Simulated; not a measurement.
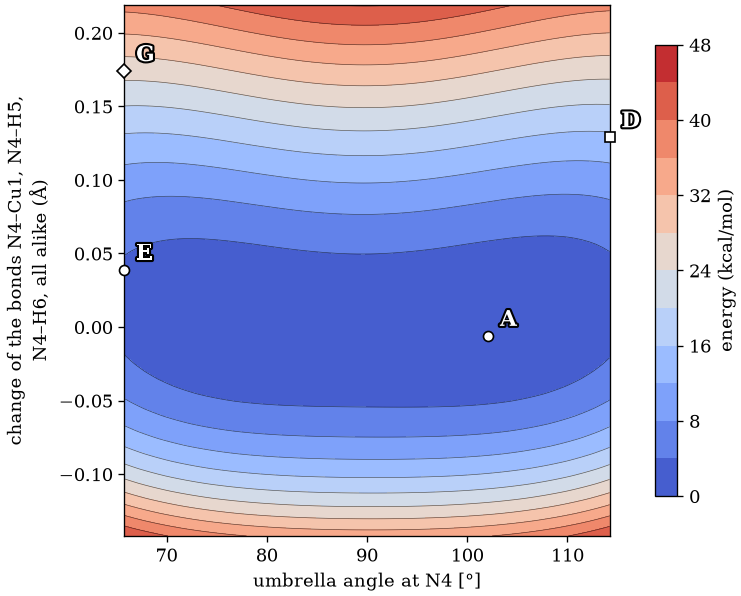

Cu(CO)(NH2). First axis: umbrella angle at N4 (between each of its bonds and their common axis; 90 is planar). Second axis: change of the bonds N4–Cu1, N4–H5, N4–H6, all alike. Nothing is relaxed (all other coordinates rigid). The grid has 9 × 9 points. Points are written as (first, second). All energies are given in kcal/mol relative to the relaxed molecule at the same level. Level of theory: RHF/def2-TZVP.

In the figure: filled contours, lettered points. Between grid points the surface is interpolated.

Question: Is E the lowest point of the computed grid?

Answer: No. E lies 3.3 kcal/mol above the lowest grid point, which is at (102.1°, −0.006 Å).

Question: Rank the lettered points by energy, lowest first.

Answer: A (0.048 kcal/mol), E (3.3 kcal/mol), D (15.3 kcal/mol), G (25.5 kcal/mol).

Time and hardware: the run behind this (6 atoms in its input) needed 8.3 min of wall time on one thread of Intel Xeon Platinum 8259CL (Skylake/Cascade Lake). The host was shared, and the program was a development build.
